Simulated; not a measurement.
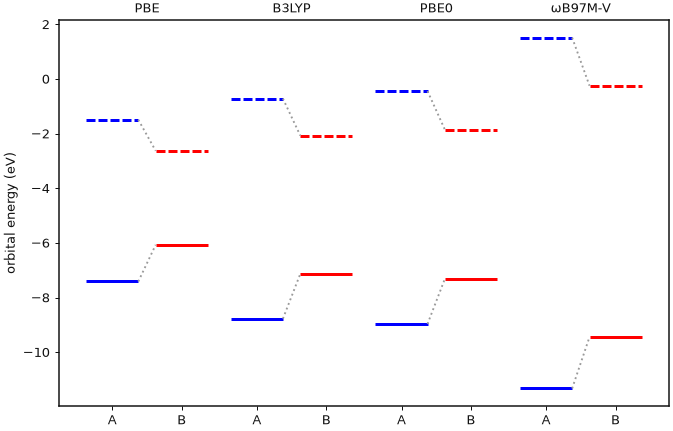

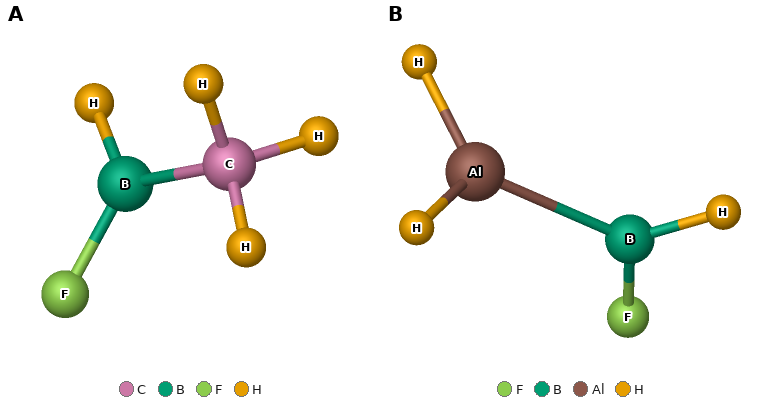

One change: A, CH₄BF (SMILES CBF), becomes B, AlBH₃F (SMILES F[BH][AlH2]). CH₃ on B is replaced by AlH₂. HOMO (solid) and LUMO (dashed) computed in def2-TZVPP at PBE0-D4/def2-TZVP geometries, both minima by their frequencies, gas phase. Empty levels above zero depend strongly on the basis.

Question: What does the change do to HOMO and LUMO?

Answer: PBE: the HOMO rises by 1.34 eV, the LUMO falls by 1.14 eV, and the separation goes from 5.92 to 3.44 eV. B3LYP: the HOMO rises by 1.64 eV, the LUMO falls by 1.35 eV, and the separation goes from 8.06 to 5.06 eV. PBE0: the HOMO rises by 1.65 eV, the LUMO falls by 1.41 eV, and the separation goes from 8.52 to 5.46 eV. ωB97M-V: the HOMO rises by 1.88 eV, the LUMO falls by 1.76 eV, and the separation goes from 12.84 to 9.20 eV.

Question: Do the functionals agree on the effect?

Answer: They agree on the direction for both levels; the HOMO shift lies between 1.34 and 1.88 eV and the LUMO shift between −1.76 and −1.14 eV, while the separations themselves differ by up to 6.9 eV between functionals.
